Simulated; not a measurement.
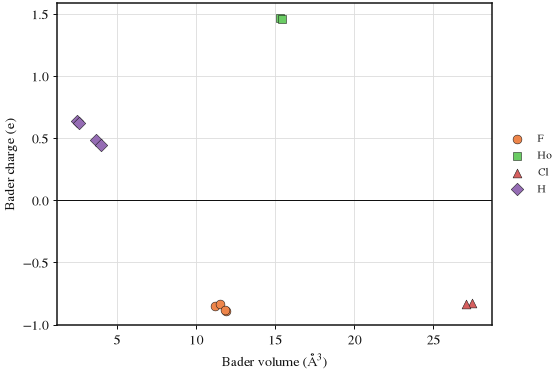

Bader charges of the atoms (positive: electrons lost), against the volumes of their basins.

Calculation on HoH2ClF2, space group P1 (No. 1), 12 atoms in the cell.

Level of theory: DFT with PBE, PAW plane waves, no spin polarisation, 3×5×3 k mesh, 420 eV cutoff, Fermi-Dirac smearing of 0.1 eV.

### Which way does charge flow, and how much?

The Bader charges are Ho +1.47 e, H from +0.44 to +0.64 e, Cl −0.83 e and F from −0.89 to −0.84 e. Summed over the cell, Ho gives up most (2.9 e) and F takes most (3.5 e).

### Which atoms take the most room?

Cl has the largest basins, 27.2 Å³ on average, and H the smallest, 3.2 Å³.

The open f shell carries no moment in this run, so this isn't likely the ground state. The structure was built from a prototype or by substitution, so it need not be a known phase. The atoms aren't at rest in this cell (largest force 2.9 eV/Å), so the relaxed material can differ. The cell is at 17 GPa in this functional. Spin-orbit coupling is left out, which matters for Ho.

Cost: the run behind this (12 atoms in its input) needed 3.3 min on one thread (processor not recorded). The program was a development build.
